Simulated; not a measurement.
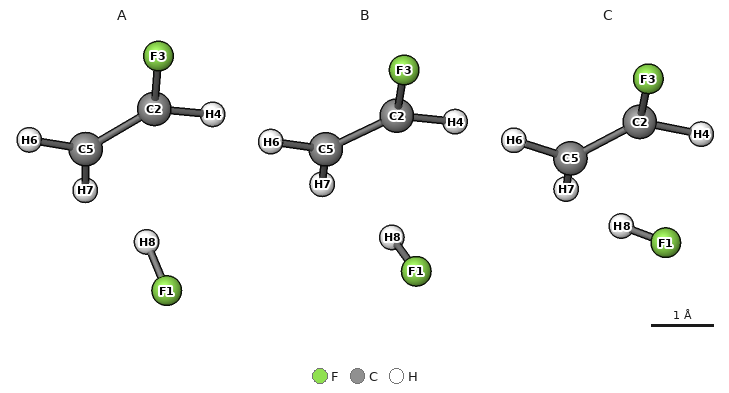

3 geometries from one relaxation of C2H4F2 (started from a transition state, displaced along its imaginary mode), in shuffled order. A ball-and-stick model, seen at a tilt.

These are results of RKS PBE0-D4/def2-TZVP, not measurements. Settings: force threshold 0.005 eV/Å; at most 200 steps.

Put them in the order of the run, from the start to the converged end.

Answer. C, B, A. They are steps 0, 3, 16, at +79.5 kJ/mol, +4.11 kJ/mol relative to the last. F1 moves most after the best rigid fit: 0.81 Å. Largest moves by element: F 0.81 Å, H 0.38 Å, C 0.22 Å. Among the contacts that change: C5–H8 1.646 → 2.137 Å, F1–H8 0.901 → 0.932 Å, C2–H4 1.103 → 1.085 Å, C2–C5 1.308 → 1.322 Å. Bond angles that change, for instance: F3–C2–H4 109.3° → 112.3°, C2–C5–H6 118.9° → 121.5°. Over 13 accepted moves (16 points after the start) the energy falls by 79.5 kJ/mol. Largest force component: 3.4 eV/Å at the start, 0.0042 eV/Å at the end. The line search rejected the trial steps at points 4, 7, 12 of the run, counted from 0. Cost: 64 s on 2 threads of Arm Neoverse N1, on a shared host.
